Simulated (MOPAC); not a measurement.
# Run report: C₃H₅FSSi, frequency calculation (part 1 of 3)

System: C₃H₅FSSi, SMILES C=C1S[Si]1(C)F.
Method: AM1, closed shell (MOPAC 23.2.5).

The geometry was optimised with AM1.

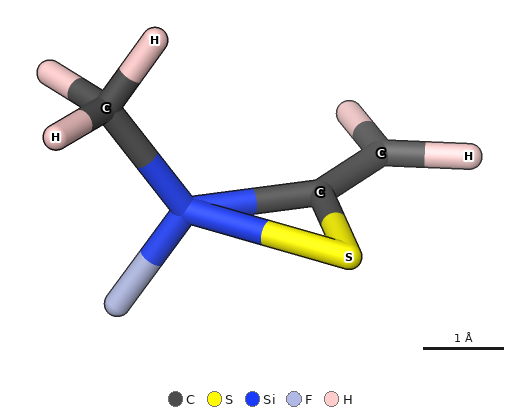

Figure 1. The input geometry (stick view, seen at a tilt).

Input (c3h5fssi.mop):
```
AM1 FORCE THERMO(200,600,200) THREADS=1 AUX(PRECISION=6)
C3H5FSSi

C -0.047601 1 -2.057356 1 0.915090 1
C 0.326565 1 -0.790298 1 0.866357 1
S 1.722225 1 0.018239 1 1.437962 1
Si -0.189760 1 0.785253 1 0.306213 1
C -0.065455 1 1.318746 1 -1.380434 1
F -1.284349 1 1.612299 1 1.150422 1
H 0.568385 1 -2.839419 1 1.385268 1
H -0.997501 1 -2.417860 1 0.493085 1
H -1.053762 1 1.283369 1 -1.903276 1
H 0.298941 1 2.371976 1 -1.467796 1
H 0.638023 1 0.686379 1 -1.975835 1
```

Run on 1 thread of Arm Neoverse N1, 54 GiB of memory available, shared host.

Run as:
```bash
mopac c3h5fssi.mop
```

The program's output:
```
MOPAC v23.2.5
AM1 CALCULATION RESULTS

 *  AM1        - The AM1 Hamiltonian to be used
 *  FORCE      - FORCE CALCULATION SPECIFIED
 *  THREADS=1  - MULTI-THREADING NOT USED
 *  AUX        - OUTPUT AUXILIARY INFORMATION
 *  THERMO     - THERMODYNAMIC QUANTITIES TO BE CALCULATED
AM1 FORCE THERMO(200,600,200) THREADS=1 AUX(PRECISION=6)
 C3H5FSSi

   ATOM   CHEMICAL          X               Y               Z
  NUMBER   SYMBOL      (ANGSTROMS)     (ANGSTROMS)     (ANGSTROMS)

     1       C         -0.04760100  *  -2.05735600  *   0.91509000  *
     2       C          0.32656500  *  -0.79029800  *   0.86635700  *
     3       S          1.72222500  *   0.01823900  *   1.43796200  *
     4      Si         -0.18976000  *   0.78525300  *   0.30621300  *
     5       C         -0.06545500  *   1.31874600  *  -1.38043400  *
     6       F         -1.28434900  *   1.61229900  *   1.15042200  *
     7       H          0.56838500  *  -2.83941900  *   1.38526800  *
     8       H         -0.99750100  *  -2.41786000  *   0.49308500  *
     9       H         -1.05376200  *   1.28336900  *  -1.90327600  *
    10       H          0.29894100  *   2.37197600  *  -1.46779600  *
    11       H          0.63802300  *   0.68637900  *  -1.97583500  *

          CARTESIAN COORDINATES

    NO.       ATOM           X           Y           Z

     1         C         -0.0476     -2.0574      0.9151
     2         C          0.3266     -0.7903      0.8664
     3         S          1.7222      0.0182      1.4380
     4        Si         -0.1898      0.7853      0.3062
     5         C         -0.0655      1.3187     -1.3804
     6         F         -1.2843      1.6123      1.1504
     7         H          0.5684     -2.8394      1.3853
     8         H         -0.9975     -2.4179      0.4931
     9         H         -1.0538      1.2834     -1.9033
    10         H          0.2989      2.3720     -1.4678
    11         H          0.6380      0.6864     -1.9758

           Empirical Formula: C3 H5 S Si F  =    11 atoms

      MOLECULAR POINT GROUP   :   C1

      RHF CALCULATION, NO. OF DOUBLY OCCUPIED LEVELS = 17

          HEAT OF FORMATION =     -67.004239 KCALS/MOLE

          CARTESIAN COORDINATE DERIVATIVES

   NUMBER  ATOM         X            Y            Z

     1       C     -0.018806    -0.030008    -0.005545
     2       C      0.012973    -0.006459     0.008301
     3       S      0.022414     0.010196    -0.000774
     4      Si      0.008315     0.052234     0.017304
     5       C     -0.012335    -0.004972     0.010277
     6       F     -0.017517    -0.040311    -0.021697
     7       H     -0.024807     0.000880     0.006302
     8       H      0.020301     0.019836    -0.007682
     9       H      0.005261     0.015731    -0.005090
    10       H      0.010953     0.004339     0.007648
    11       H     -0.006752    -0.021465    -0.009043

 DIPOLE           X         Y         Z       TOTAL
 POINT-CHG.     0.607    -3.430     1.389     3.750
 HYBRID        -0.757    -0.504     0.196     0.930
 SUM           -0.150    -3.934     1.585     4.244

          GRADIENT NORM =   0.10276

          MOLECULAR WEIGHT =  120.22

          ROTATIONAL CONSTANTS IN CM(-1)

          A =    0.10669894   B =    0.05733955   C =    0.05432951

           PRINCIPAL MOMENTS OF INERTIA IN UNITS OF 10**(-40)*GRAM-CM**2

          A =      262.3527   B =      488.1928   C =      515.2403

          ORIENTATION OF MOLECULE IN FORCE CALCULATION

    NO.       ATOM         X         Y         Z

     1          C      -2.3308    0.4358    0.0339
     2          C      -1.0087    0.4358    0.0339
     3          S       0.1401    1.7041    0.0339
     4         Si       0.3758   -0.6345    0.0235
     5          C       0.9845   -1.4691    1.4650
     6          F       0.8275   -1.3405   -1.3521
     7          H      -2.9233    1.3638    0.0349
     8          H      -2.9296   -0.4871    0.0308
     9          H       0.6901   -2.5483    1.4779
    10          H       2.1002   -1.4468    1.5303
    11          H       0.5994   -1.0177    2.4122

    FIRST DERIVATIVES WILL BE USED IN THE CALCULATION OF SECOND DERIVATIVES

          ESTIMATED TIME TO COMPLETE CALCULATION =        0.52 SECONDS

    FOR POINT-GROUP C1   THERE ARE   1 UNIQUE SYMMETRY FUNCTIONS.

 STEP:   1 TIME =     0.00 SECS, INTEGRAL =      0.00 TIME LEFT: 172799.99
 STEP:   2 TIME =     0.01 SECS, INTEGRAL =      0.01 TIME LEFT: 172799.98
 STEP:   3 TIME =     0.00 SECS, INTEGRAL =      0.02 TIME LEFT: 172799.98
 STEP:   4 TIME =     0.01 SECS, INTEGRAL =      0.02 TIME LEFT: 172799.97
 STEP:   5 TIME =     0.00 SECS, INTEGRAL =      0.03 TIME LEFT: 172799.96
 STEP:   6 TIME =     0.01 SECS, INTEGRAL =      0.04 TIME LEFT: 172799.96
 STEP:   7 TIME =     0.01 SECS, INTEGRAL =      0.04 TIME LEFT: 172799.95
 STEP:   8 TIME =     0.00 SECS, INTEGRAL =      0.05 TIME LEFT: 172799.95
 STEP:   9 TIME =     0.01 SECS, INTEGRAL =      0.05 TIME LEFT: 172799.94
 STEP:  10 TIME =     0.00 SECS, INTEGRAL =      0.06 TIME LEFT: 172799.93
 STEP:  11 TIME =     0.01 SECS, INTEGRAL =      0.07 TIME LEFT: 172799.93
 STEP:  12 TIME =     0.00 SECS, INTEGRAL =      0.07 TIME LEFT: 172799.92
 STEP:  13 TIME =     0.01 SECS, INTEGRAL =      0.08 TIME LEFT: 172799.91
 STEP:  14 TIME =     0.01 SECS, INTEGRAL =      0.09 TIME LEFT: 172799.91
 STEP:  15 TIME =     0.00 SECS, INTEGRAL =      0.09 TIME LEFT: 172799.90
 STEP:  16 TIME =     0.00 SECS, INTEGRAL =      0.09 TIME LEFT: 172799.90
 STEP:  17 TIME =     0.01 SECS, INTEGRAL =      0.10 TIME LEFT: 172799.89
 STEP:  18 TIME =     0.00 SECS, INTEGRAL =      0.11 TIME LEFT: 172799.89
 STEP:  19 TIME =     0.00 SECS, INTEGRAL =      0.11 TIME LEFT: 172799.88
 STEP:  20 TIME =     0.01 SECS, INTEGRAL =      0.12 TIME LEFT: 172799.88
 STEP:  21 TIME =     0.01 SECS, INTEGRAL =      0.12 TIME LEFT: 172799.87
 STEP:  22 TIME =     0.00 SECS, INTEGRAL =      0.13 TIME LEFT: 172799.86
 STEP:  23 TIME =     0.00 SECS, INTEGRAL =      0.13 TIME LEFT: 172799.86
 STEP:  24 TIME =     0.01 SECS, INTEGRAL =      0.14 TIME LEFT: 172799.85
 STEP:  25 TIME =     0.00 SECS, INTEGRAL =      0.14 TIME LEFT: 172799.85
 STEP:  26 TIME =     0.00 SECS, INTEGRAL =      0.15 TIME LEFT: 172799.84
 STEP:  27 TIME =     0.01 SECS, INTEGRAL =      0.16 TIME LEFT: 172799.84
 STEP:  28 TIME =     0.00 SECS, INTEGRAL =      0.16 TIME LEFT: 172799.83
 STEP:  29 TIME =     0.00 SECS, INTEGRAL =      0.16 TIME LEFT: 172799.83
 STEP:  30 TIME =     0.01 SECS, INTEGRAL =      0.17 TIME LEFT: 172799.82
 STEP:  31 TIME =     0.00 SECS, INTEGRAL =      0.18 TIME LEFT: 172799.82
 STEP:  32 TIME =     0.00 SECS, INTEGRAL =      0.18 TIME LEFT: 172799.81
 STEP:  33 TIME =     0.00 SECS, INTEGRAL =      0.18 TIME LEFT: 172799.81

(To convert to Hartree/Bohr^2, multiply by (10^(-21) x N x a0^2)/(4.184 x 627.51) =  0.0642)

           FORCE MATRIX IN MILLIDYNES/ANGSTROM

                  C  1       C  2       S  3      Si  4       C  5       F  6
 ------------------------------------------------------------------------------
     C    1  17.258632
     C    2  10.667593  14.984816
     S    3   0.772012   2.801160   4.670533
    Si    4   0.289087   2.364285   1.881593  12.238663
     C    5   0.024525   0.215907   0.179605   1.887038  11.644024
     F    6   0.024183   0.239948   0.204505   8.694862   0.293929   9.063597
     H    7   4.930079   0.750923   0.069012   0.098996   0.015278   0.015871
     H    8   4.928421   0.712889   0.104499   0.052399   0.008058   0.007862
     H    9   0.002669   0.010098   0.026948   0.474554   4.551408   0.026241
     H   10   0.003792   0.041167   0.018925   0.475950   4.581942   0.021925
     H   11   0.003267   0.025672   0.011446   0.473866   4.596507   0.047914

                  H  7       H  8       H  9       H 10       H 11
 ------------------------------------------------------------------
     H    7   5.633843
     H    8   0.528527   5.641326
     H    9   0.001203   0.000973   5.341985
     H   10   0.002481   0.000906   0.583175   5.366205
     H   11   0.002454   0.001638   0.572912   0.576775   5.382554

          HEAT OF FORMATION =     -67.004239 KCALS/MOLE

          ZERO POINT ENERGY      46.276 KCAL/MOL

           NORMAL COORDINATE ANALYSIS (Total motion = 1 Angstrom)

   Root No.       1         2         3         4         5         6         7         8

                 1 A       2 A       3 A       4 A       5 A       6 A       7 A       8 A

                  38.2     104.1     166.4     189.5     224.9     299.8     384.9     454.9

           1    0.0013    0.0009   -0.0000   -0.0356    0.0102   -0.0126   -0.1002   -0.0019
           2    0.0058   -0.0070    0.0024    0.0856   -0.0364    0.0803   -0.0344   -0.0012
           3    0.0075    0.0974    0.0445    0.0072   -0.0162   -0.0064    0.0016   -0.0508
           4    0.0013    0.0009   -0.0001   -0.0345    0.0092   -0.0117   -0.0990   -0.0016
           5    0.0027   -0.0013   -0.0057   -0.0096   -0.0204   -0.0589    0.0032    0.0029
           6    0.0018    0.0096   -0.0160   -0.0032    0.0161    0.0120   -0.0056    0.2555
           7    0.0045   -0.0031    0.0065   -0.0028    0.0348   -0.0425    0.0679    0.0025
           8   -0.0002    0.0021   -0.0111   -0.0334   -0.0432   -0.0242   -0.0889    0.0015
           9   -0.0044   -0.0480    0.0432   -0.0071   -0.0180   -0.0006    0.0017   -0.0184
          10   -0.0011    0.0049   -0.0036   -0.0430   -0.0043    0.0837    0.0237   -0.0101
          11   -0.0006    0.0037   -0.0107   -0.0324   -0.0344    0.0171    0.1028   -0.0005
          12   -0.0001   -0.0042   -0.0606    0.0053    0.0248   -0.0001   -0.0019   -0.0294
          13   -0.0012   -0.0827   -0.0446    0.0550   -0.0179   -0.0057   -0.0097   -0.0231
          14   -0.0000   -0.0445    0.1007    0.0117    0.0504   -0.0095    0.0302    0.0221
          15    0.0005    0.0057    0.0197   -0.0102    0.0766    0.0291   -0.0468   -0.0347
          16   -0.0070    0.0662    0.0317    0.0675   -0.0500   -0.0251   -0.0042    0.0342
          17   -0.0050    0.0347   -0.0493    0.0305    0.1193   -0.0065    0.0060   -0.0207
          18    0.0002    0.0002   -0.0286    0.0093   -0.0677   -0.0256    0.0417   -0.0092
          19    0.0034   -0.0033    0.0061    0.0408   -0.0056    0.1129   -0.1534   -0.0070
          20    0.0071   -0.0098    0.0062    0.1352   -0.0470    0.1628   -0.0694   -0.0041
          21    0.0095    0.1284    0.1317    0.0106   -0.0622   -0.0232    0.0109   -0.3419
          22   -0.0008    0.0049   -0.0062   -0.1106    0.0254   -0.1344   -0.0550    0.0033
          23    0.0071   -0.0097    0.0065    0.1350   -0.0467    0.1616   -0.0665   -0.0047
          24    0.0105    0.1443    0.0097    0.0134    0.0015   -0.0055   -0.0011   -0.0370
          25    0.2648   -0.1304   -0.0324    0.1104    0.0003   -0.0589   -0.0420   -0.0385
          26   -0.0742   -0.0323    0.0994   -0.0022    0.0479    0.0043    0.0368    0.0257
          27   -0.1557   -0.0302    0.1101    0.0299    0.1670    0.0045   -0.1275   -0.0231
          28   -0.0158   -0.0852   -0.0480    0.0594   -0.0210   -0.0115   -0.0084   -0.0267
          29    0.2690   -0.0943    0.1220    0.0678    0.0794   -0.0597   -0.0090    0.0082
          30    0.1651    0.0568    0.0665   -0.0843    0.1155    0.1131   -0.0503    0.0118
          31   -0.2466   -0.1075   -0.0907    0.0956   -0.0591   -0.0577    0.0072   -0.0579
          32   -0.1916   -0.0483    0.1862    0.0106    0.1288    0.0064   -0.0288    0.0464
          33   -0.0080   -0.0027   -0.0382    0.0062    0.0254    0.0013   -0.0134   -0.0580

   Root No.       9        10        11        12        13        14        15        16

                 9 A      10 A      11 A      12 A      13 A      14 A      15 A      16 A

                 557.1     579.9     695.3     752.5     819.9     845.4    1055.0    1063.1

           1    0.0033   -0.0782    0.0689    0.0660    0.0008    0.0060    0.0035   -0.0001
           2    0.0001    0.0104    0.0498   -0.0052    0.0009   -0.0003    0.0933   -0.0042
           3    0.0081   -0.0008    0.0006   -0.0022   -0.0002   -0.0001   -0.0049   -0.1043
           4    0.0028   -0.0661    0.0565    0.0472   -0.0000    0.0041    0.0015    0.0000
           5   -0.0035    0.0960    0.1713   -0.0168    0.0003    0.0004   -0.0968    0.0048
           6   -0.0384    0.0046   -0.0010    0.0107    0.0048   -0.0062    0.0015    0.0334
           7   -0.0006    0.0089   -0.0619   -0.0149   -0.0022   -0.0012    0.0023   -0.0001
           8   -0.0009    0.0198   -0.0847   -0.0362   -0.0009   -0.0041    0.0076   -0.0003
           9    0.0155    0.0007   -0.0000    0.0002   -0.0012   -0.0001   -0.0000   -0.0004
          10   -0.0005    0.0266    0.0184   -0.0629    0.0176   -0.0154   -0.0033    0.0005
          11    0.0003   -0.0215   -0.0054    0.0849    0.0144    0.0137    0.0021   -0.0005
          12   -0.0017   -0.0185    0.0138   -0.0687   -0.0000   -0.0062   -0.0060   -0.0001
          13   -0.0041    0.0415   -0.0120    0.0402   -0.0524    0.0485    0.0002   -0.0005
          14    0.0057   -0.0541    0.0240   -0.0609   -0.0507   -0.0444   -0.0004    0.0004
          15   -0.0103    0.0833   -0.0356    0.1417   -0.0106   -0.0325    0.0030   -0.0001
          16    0.0008    0.0154   -0.0007    0.0030   -0.0025   -0.0036   -0.0027    0.0001
          17   -0.0017   -0.0216    0.0031   -0.0030   -0.0008    0.0069    0.0039    0.0001
          18   -0.0011   -0.0423    0.0078   -0.0058    0.0042    0.0230    0.0068    0.0003
          19    0.0081   -0.2021   -0.1210    0.1185   -0.0010    0.0089   -0.3461    0.0152
          20    0.0037   -0.0722   -0.0806    0.0301   -0.0003    0.0017   -0.1592    0.0063
          21   -0.4020   -0.0373    0.0075   -0.0301   -0.0046    0.0092    0.0206    0.4383
          22   -0.0007    0.0313    0.2782    0.0364    0.0033    0.0061    0.3543   -0.0180
          23    0.0013   -0.0642   -0.0884    0.0166   -0.0009   -0.0003   -0.1644    0.0071
          24    0.4837    0.0327   -0.0077    0.0181   -0.0009   -0.0003    0.0201    0.4170
          25   -0.0025    0.0327   -0.0209    0.0412    0.2154   -0.0037   -0.0011    0.0002
          26    0.0050   -0.0467    0.0225   -0.0518   -0.1005   -0.0195    0.0002    0.0001
          27   -0.0070    0.1015   -0.0519    0.0411    0.3358    0.1808   -0.0025   -0.0010
          28   -0.0040    0.0358   -0.0100    0.0386   -0.0280    0.0197    0.0001   -0.0003
          29    0.0071   -0.0478    0.0064   -0.0330    0.2311   -0.0716    0.0000    0.0006
          30   -0.0071    0.1037   -0.0259    0.0151   -0.2614    0.2613   -0.0001   -0.0014
          31   -0.0063    0.0119   -0.0095    0.1046    0.0517   -0.1939    0.0034    0.0007
          32    0.0077   -0.0161    0.0062   -0.1335    0.1019    0.2345   -0.0044   -0.0003
          33   -0.0115    0.0499   -0.0240    0.1837   -0.0377   -0.2447    0.0055    0.0005

   Root No.      17        18        19        20        21        22        23        24

                17 A      18 A      19 A      20 A      21 A      22 A      23 A      24 A

                1177.4    1373.0    1376.7    1377.8    1396.8    1849.4    3041.8    3049.4
```

The MOPAC run behind this (11 atoms in its input) took 0.22 s on one thread of Arm Neoverse N1. The machine was shared with other jobs.
